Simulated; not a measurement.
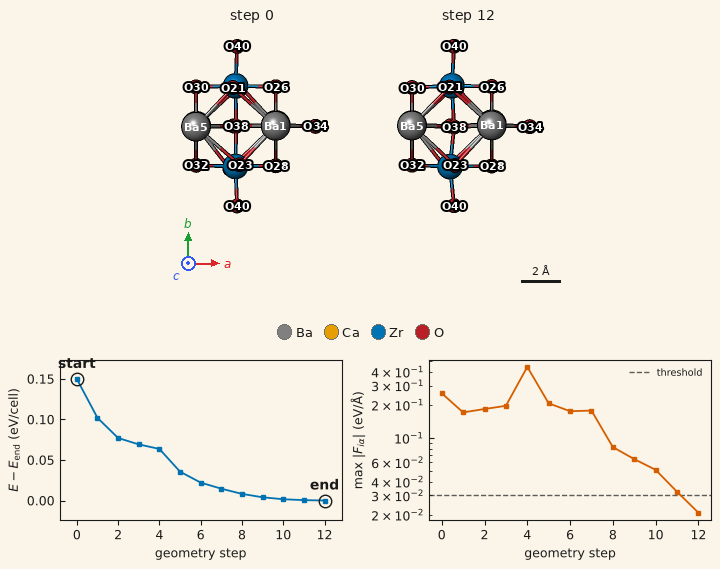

First and last geometry of a relaxation of a defect cell of composition Ba₇CaZr₈O₂₄ (cell charge +1), with the history of the run. The picture is a ball-and-stick view of the atoms within 4.2 Å of the atom that moves most (axes of the cell of the calculation), seen along the c axis.

These are results of DFT, HSE06, PAW, plane waves, not measurements.

The input:
```yaml
crystal:
  lattice:
    - [8.361961, 0.000000, 0.000000]
    - [0.000000, 8.361961, 0.000000]
    - [0.000000, 0.000000, 8.361961]
  atoms:
    - { symbol: Ba, position: [0.999556, 0.000962, 0.995399] }
    - { symbol: Ba, position: [0.000811, 0.006555, 0.502249] }
    - { symbol: Ba, position: [0.998699, 0.498771, 0.998522] }
    - { symbol: Ba, position: [0.000195, 0.501571, 0.496829] }
    - { symbol: Ba, position: [0.500093, 0.995513, 0.997752] }
    - { symbol: Ba, position: [0.502000, 0.000779, 0.499741] }
    - { symbol: Ba, position: [0.499694, 0.497991, 0.993363] }
    - { symbol: Ca, position: [0.498930, 0.528943, 0.440242], spin: 1 }
    - { symbol: Zr, position: [0.251860, 0.251817, 0.251484] }
    - { symbol: Zr, position: [0.251845, 0.250891, 0.747859] }
    - { symbol: Zr, position: [0.248588, 0.752197, 0.247242] }
    - { symbol: Zr, position: [0.252578, 0.746915, 0.745582] }
    - { symbol: Zr, position: [0.748540, 0.251962, 0.251076] }
    - { symbol: Zr, position: [0.748688, 0.251262, 0.748197] }
    - { symbol: Zr, position: [0.751524, 0.752119, 0.247573] }
    - { symbol: Zr, position: [0.747821, 0.746427, 0.745407] }
    - { symbol: O, position: [0.270465, 0.244332, 0.001836] }
    - { symbol: O, position: [0.226462, 0.250711, 0.501311] }
    - { symbol: O, position: [0.228060, 0.754102, 0.999764] }
    - { symbol: O, position: [0.287561, 0.732613, 0.498854] }
    - { symbol: O, position: [0.731023, 0.241149, 0.001919] }
    - { symbol: O, position: [0.774561, 0.253999, 0.501340] }
    - { symbol: O, position: [0.773289, 0.756921, 0.999851] }
    - { symbol: O, position: [0.713292, 0.730130, 0.498477] }
    - { symbol: O, position: [0.000706, 0.243827, 0.232904] }
    - { symbol: O, position: [0.000647, 0.246004, 0.771302] }
    - { symbol: O, position: [0.000575, 0.759836, 0.277754] }
    - { symbol: O, position: [0.000389, 0.750466, 0.721516] }
    - { symbol: O, position: [0.500568, 0.276378, 0.281664] }
    - { symbol: O, position: [0.500515, 0.245217, 0.736641] }
    - { symbol: O, position: [0.500390, 0.731073, 0.230661] }
    - { symbol: O, position: [0.500702, 0.753352, 0.779001] }
    - { symbol: O, position: [0.266334, 0.000423, 0.257372] }
    - { symbol: O, position: [0.249263, 0.997844, 0.743230] }
    - { symbol: O, position: [0.246582, 0.501227, 0.250934] }
    - { symbol: O, position: [0.244583, 0.498524, 0.761117] }
    - { symbol: O, position: [0.735475, 0.000482, 0.259049] }
    - { symbol: O, position: [0.751990, 0.998078, 0.741289] }
    - { symbol: O, position: [0.756190, 0.501083, 0.247312] }
    - { symbol: O, position: [0.757898, 0.498534, 0.764886] }
  symmetry: { detect: false }
kpoints:
  mp_grid: { grid: [1, 1, 1], shift: [0.25, 0.25, 0.25] }
hamiltonian:
  xc: hse06
total_charge: 1
magnetization:
  spin_polarized: true
scf:
  occupations: { method: fermi_dirac, width: 0.01 }
relax:
  f_tol: 0.03
  max_steps: 80
  escape_saddle: false
  adjacent_minimum: "off"
output:
  forces: true
  eigenvalues: true
  populations: true
  charged_corrections: { epsilon: 40 }
  eigenstates: { kpoints: [[0.25, 0.25, 0.25]], e_range: [-6.0, 6.0], localisation: true }
```

Command:
```bash
dft run in.yaml --threads 8 --pin off --max-ram 118750MiB --runs-dir r --events-out ev --progress --plain --backend cuda --devices 0, --max-vram 170GiB
```

> Did the run converge, and what did it change?

It converged. After 12 geometry steps the energy has fallen by 0.150 eV per cell of the calculation. The largest force component goes from 0.26 to 0.021 eV/Å. The atom that moves furthest is O38 (0.11 Å roughly along [3 −1 0]). By element the largest moves are O 0.11 Å, Zr 0.08 Å, Ba 0.07 Å, Ca 0.05 Å. The cell stays as it was. Near-neighbour distances that change, for instance: Ba6–O38 2.907 → 3.019 Å, Ba2–O28 2.819 → 2.921 Å, Ba5–O38 3.006 → 3.099 Å, Ba5–O34 2.988 → 3.074 Å. Among the angles between lasting bonds that change: O38–Zr16–O40 175.2° → 168.0°, Zr14–O38–Zr16 177.0° → 170.9°, O28–Zr16–O38 88.1° → 83.2°. The run took 59 s on 1 × NVIDIA GB200 with 8 threads of Arm Neoverse-V2, peak memory 2.6 GiB.

Limits of the set-up: the periodic images lie only 8.4 Å apart, so the values are limited by the cell's size; the cell is charged, on a uniform background, and energies carry no finite-size correction.
